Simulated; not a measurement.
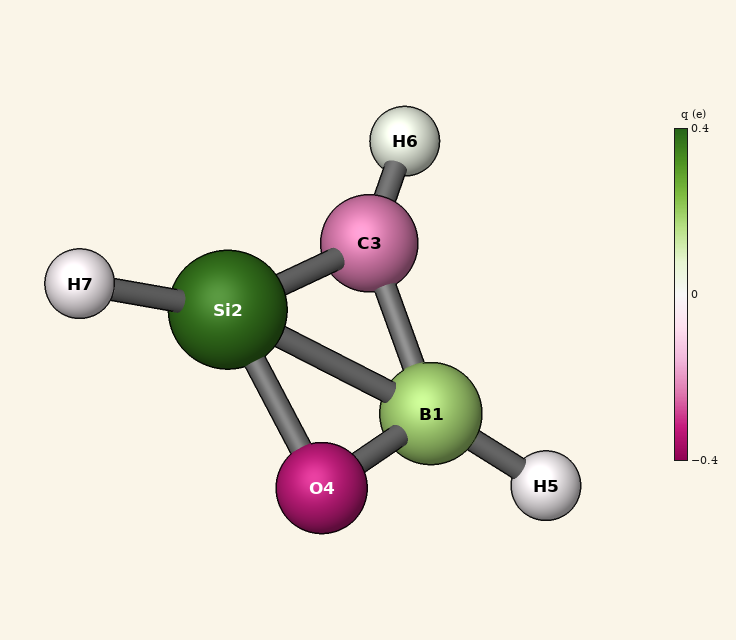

Atoms are coloured by their Mulliken charges. The geometry was computed by an optimisation with PBE-D4/def2-SVP. No frequency run is at hand to confirm it as a minimum. Level of theory: RKS PBE-D4/def2-SVP.

Give the Mulliken charges atom by atom.

| atom | value (e) |
| --- | --- |
| B1 | 0.18 |
| Si2 | 0.37 |
| C3 | −0.23 |
| O4 | −0.32 |
| H5 | −0.01 |
| H6 | 0.03 |
| H7 | −0.02 |

Mulliken values depend strongly on the basis set and can even reverse the polarity of a bond.

The run behind this (7 atoms in its input) needed 56 s (wall time) on 2 threads of Arm Neoverse V1. The host was shared with other jobs. The program was a development build.
